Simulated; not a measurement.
The uranium ion U²⁰⁺ in the configuration [Xe] 4f14 5d4 (high spin). Computed with the in-house radial solver: scalar-relativistic Kohn-Sham, PBEsol, spin-polarised, spherical densities, finite nucleus.

Wanted: the electron density ρ(r) on a logarithmic scale.

The density falls from 2.6×10⁶ electrons/bohr³ at the inner end (r = 0.00055 bohr) to 0.001 at r = 1.76 bohr, a common measure of the size of an atom or ion. The steps in the slope mark the shells; the radial density has its minima at 0.017, 0.075 and 0.21 bohr.

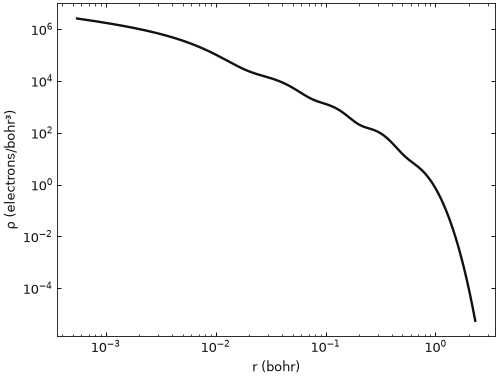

The run behind this needed 0.29 s (wall time) on one thread (processor not recorded).
